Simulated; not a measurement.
# Quasiparticle gap of MoSSe/MoSSe (bilayer of trigonal-prismatic sheets), part 2 of 2

Wanted: the fundamental gap of MoSSe/MoSSe (bilayer of trigonal-prismatic sheets) with a many-body correction, and what it costs.

PBE, then G0W0 on it, plane waves, PAW. Known limits of the many-body steps: not at the basis limit; coarse mesh for a sheet; no spin-orbit coupling.

So far. Step 2 (Bands along the symmetry lines): The gap is indirect, with the least direct gap 0.25 eV higher. Step 3 (The quasiparticle correction): The gap on the mesh goes from 0.87 eV to 1.36 eV, a correction of +0.50 eV, though a band edge has moved to another state.

### 3. The quasiparticle correction (continued)

Level of this step: G0W0 on PBE, plane waves, PAW; PAW set soft_1.

Limits: finite bands, cutoff and mesh; coarse mesh for a sheet; no spin-orbit coupling. v1 is the top filled band, c1 the lowest empty one. The levels before and after the correction (eV, zero at the valence-band top of each column):

|  | conduction bottom | valence top |
| --- | --- | --- |
| Kohn-Sham | 0.87 | 0.00 |
| G0W0 | 1.36 | 0.00 |

```csv
,level,occupation,energy (eV)
Kohn-Sham,Γ v2,2,-0.636
Kohn-Sham,Γ v1,2,0.000
Kohn-Sham,Γ c1-c2,0,2.045
Kohn-Sham,(0.167 0.167 0) v2,2,-1.375
Kohn-Sham,(0.167 0.167 0) v1,2,-0.848
Kohn-Sham,(0.167 0.167 0) c1,0,0.902
Kohn-Sham,(0.167 0.167 0) c2,0,1.412
G0W0,Γ v2,2,-0.757
G0W0,Γ v1,2,0.000
G0W0,Γ c1-c2,0,2.585
G0W0,(0.167 0.167 0) v2,2,-1.517
G0W0,(0.167 0.167 0) v1,2,-0.923
G0W0,(0.167 0.167 0) c1,0,1.363
G0W0,(0.167 0.167 0) c2,0,1.934
```

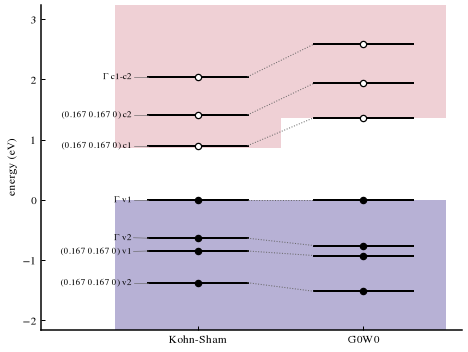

Levels before and after the correction. Shaded: valence and conduction bands. Filled marks are occupied levels, open marks empty ones.

The parts of the quasiparticle energy at the two band edges (eV; QP = start + Σx + Σc − Vxc):

```csv
run,edge,start,Σx,Σc,Vxc,Z,QP
G0W0,valence top,-5.10,-19.28,0.73,-18.61,0.73,-5.04
G0W0,conduction bottom,-4.20,-13.67,-3.59,-17.79,0.73,-3.67
```

 Where G0W0 reorders the edges (G0W0), the two states listed lie further apart at the start than the starting gap.

### 4. What spin-orbit coupling does to the gap

The many-body steps leave out spin-orbit coupling, so its effect is taken from a two-component run, with twice the bands.

This step: DFT, PBE with spin-orbit coupling, plane waves, PAW; PAW set soft_1.

Contents of input.yaml:

```yaml
crystal:
  lattice:
    - [3.2167932101, 0.0, 0.0]
    - [-1.6083966051, 2.7858246387, 0.0]
    - [0.0, 0.0, 42.0]
  atoms:
    - { symbol: Mo, position: [0.3333333333, 0.6666666667, 0.4289612056] }
    - { symbol: S, position: [0.6666666667, 0.3333333333, 0.4653944444] }
    - { symbol: Se, position: [0.6666666667, 0.3333333333, 0.3882719404] }
    - { symbol: Mo, position: [0.6666666667, 0.3333333333, 0.5752284647] }
    - { symbol: S, position: [0.0, 0.0, 0.6117280596] }
    - { symbol: Se, position: [0.0, 0.0, 0.5345905573] }
  periodic: [true, true, false]
kpoints:
  mp_grid: { grid: [9, 9, 1] }
  band_path:
    path: [[0.0, 0.0, 0.0], [0.5, 0.0, 0.0], [0.3333333333, 0.3333333333, 0.0]]
    npoints: 1
hamiltonian:
  xc: pbe
  pseudopotentials: { kind: paw_fr, paw: { folder: soft_1 } }
scf:
  occupations: { method: fermi_dirac, width: 0.02 }
  n_extra_bands: 12
magnetization:
  noncollinear: true
  spin_orbit: true
output:
  eigenvalues: true
```

Run with:

```sh
$ dft run input.yaml --threads 4 --pin off --max-ram 17510MiB --backend cpu --events-out ev --progress --plain --runs-dir out
```

Numbers of over 12 decimals in the logs are rounded to 6 here.

What it wrote:

```text
[...]
non-collinear run that drives no moment, with spin-orbit: no starting moment large enough to seed its density (crystal.atoms[].spin), no starting occupations that ask for one, no magnetisation constraint and no magnetic field, so the semilocal B_xc is pinned to zero
Crystal: 6 atoms, lattice volume = 376.380 Å³
Basis set: ecut = 420 eV, 7473 PW (Γ)
Bands: 84, of which v1, the nominal top of the filled ones, is band 72 counted from 1 (71 counted from 0)
Symmetry: 6 space group operations + 6 with time reversal
[...]
k-points: 12 of 81 (time reversal used)
Projection manifold: j_resolved (fully-relativistic pseudo-atomic orbitals)
[...]
SCF iter   1: F=—  HF=-22664.090530 eV  |F-HF|=—  |Δ(HF+E_count)|=         —  Δρ=4.31e-2  dr2=1.09e1  dr2_m=0.00e0 (ungated)  ethr=3.10e-3  |M|=0.00e0 ∫|m|=0.00e0 μB  |m|>n=0.0e0 m-floor=0.0e0 τ_xc=0.0e0  β_m=0.30  ⟨swp⟩=11.9  Hψ=6523  notcnv=0
[...]
spin=Noncollinear: Resta preconditioning applied to the charge; magnetization (m_x, m_y, m_z) channels mix plain (no charge-response kernel on spin).
SCF iter   2: F=—  HF=-22662.046743 eV  |F-HF|=—  |Δ(HF+E_count)|=    2.04e0  Δρ=1.63e-2  dr2=1.51e0  dr2_m=0.00e0 (ungated)  ethr=3.10e-3  |M|=0.00e0 ∫|m|=0.00e0 μB  |m|>n=0.0e0 m-floor=0.0e0 τ_xc=0.0e0  β_m=0.32  ⟨swp⟩=4.3  Hψ=2408  notcnv=0  defer=72
[...]
SCF iter  14: F=-22661.661164 eV  HF=-22661.661164 eV  |F-HF|=1.87e-8  |Δ(HF+E_count)|=   6.85e-8  Δρ=2.52e-6  dr2=4.49e-8  dr2_m=0.00e0 (ungated)  ethr=1.39e-10  |M|=0.00e0 ∫|m|=0.00e0 μB  |m|>n=0.0e0 m-floor=0.0e0 τ_xc=0.0e0  ⟨swp⟩=16.2  Hψ=5507  notcnv=0
SCF 1 converged in 14 iterations: F = -22661.661164 eV  dr2 = 4.49e-8
[...]
SCF converged after 14 iterations
Magnetization: |M| = 0.0000 μB,  M = (+0.0000, +0.0000, +0.0000) μB
Absolute magnetization: 0.0000 μB (∫|m|)
  site 0: m = (+0.0000, +0.0000, +0.0000) μB, |m| = 0.0000 μB  (R = 0.99 Å)
  site 1: m = (+0.0000, +0.0000, +0.0000) μB, |m| = 0.0000 μB  (R = 0.99 Å)
  site 2: m = (+0.0000, +0.0000, +0.0000) μB, |m| = 0.0000 μB  (R = 1.04 Å)
  site 3: m = (+0.0000, +0.0000, +0.0000) μB, |m| = 0.0000 μB  (R = 0.99 Å)
  site 4: m = (+0.0000, +0.0000, +0.0000) μB, |m| = 0.0000 μB  (R = 0.99 Å)
  site 5: m = (+0.0000, +0.0000, +0.0000) μB, |m| = 0.0000 μB  (R = 1.04 Å)
Free energy (F): -22661.661164 eV
[...]
Internal energy: -22661.661164 eV  (E = F + TS)
E sigma→0 (E₀):  -22661.661164 eV
Fermi energy:    -4.672493 eV
[...]
--- Band table (eV; the first three rows and the last of 12) ---
  k-point 0: bands = [... 68 lower, -5.7334, -5.7334, -5.0929, -5.0929, -3.1078, -3.1078, -3.0212, -3.0212, ... 8 higher]
  k-point 1: bands = [... 68 lower, -5.7308, -5.7171, -5.3474, -5.3419, -3.3857, -3.3744, -3.1670, -3.1532, ... 8 higher]
  k-point 2: bands = [... 68 lower, -6.2728, -6.2643, -5.8985, -5.8810, -3.9645, -3.9348, -3.4604, -3.4427, ... 8 higher]
  k-point 11: bands = [... 68 lower, -5.9770, -5.8100, -5.4313, -5.2649, -4.2429, -4.2293, -3.6834, -3.6693, ... 8 higher]
```

Elapsed: 78 s, on 4 threads of Intel Xeon Platinum 8375C at 2.90GHz (Ice Lake), shared host; peak memory 2.6 GiB.

This step gave:

| Property | Result |
| --- | --- |
| gap | 0.8500 eV |
| valence top at | Γ |
| conduction bottom at | K |
| least direct gap | 1.022 eV |
| cell height | 42 Å |
| thickness between outer atoms | 9.385 Å |
| ionisation potential (top face) | 5.750 eV |
| electron affinity (top face) | 4.900 eV |

The gap stands −0.02 eV against PBE.

With spin-orbit coupling the PBE gap goes from 0.866 eV to 0.850 eV, a change of −0.016 eV, read at the same corners and edge points and on the mesh. Added to the G0W0 gap, 1.363 eV, it gives 1.347 eV.

### 5. Summary of results

- PBE gap: 0.87 eV, indirect
- G0W0 gap on the mesh: 1.36 eV, from k = Γ to k = (0.167, 0.167, 0.000)
- with the spin-orbit change: 1.35 eV
- GW settings: 6×6×1 mesh, 555 empty bands, screening to 75 eV, PAW set soft_1 files
- known limits: not at the basis limit; coarse mesh for a sheet

In words: G0W0 changes the gap by +0.50 eV, from 0.87 eV to 1.36 eV on the mesh. The two states that bound the G0W0 gap shift by +0.07 and +0.53 eV on the run's own scale; in a sheet such absolute shifts are far from their band limit. G0W0 reorders the edges: its gap runs from Γ to (0.167, 0.167, 0.000), states that lie 0.90 eV apart in PBE. Like for like they move by +0.46 eV; the correction varies over the zone, so a rigid shift is only rough here. Z is 0.73 and 0.73 at the edges, as usual for well-defined quasiparticles. The GW step took 7.8 min, about 31 times the 15 s of the PBE step. The run is at finite bands, cutoff and mesh; with a second rung (260 bands and 41 eV gave 1.31 eV, 591 bands and 75 eV 1.36 eV), a line in one over the bands estimates the limit at 1.40 eV on this mesh. The mesh in the plane is coarse for a sheet; gap and any exciton binding can still move on denser ones.

[Paths, hosts, dates, memory and timing lines, banners, echoed tables and standing remarks are left out of the program output.]

[Logs are printed without paths, hosts, clocks, repeated set-up lines and the standing remarks that a program may print on its own settings, such as how far it seeks lower states.]

[Runs of the session that timed out or met a known fault of the program may be left out.]

[Cells called generated may have been cut or substituted from an entry of the Crystallography Open Database or the Materials Project.]

[Hosts, paths, dates, database ids (printed as entryN), source tags and the programs' standing remarks are cut or masked in the printed files.]
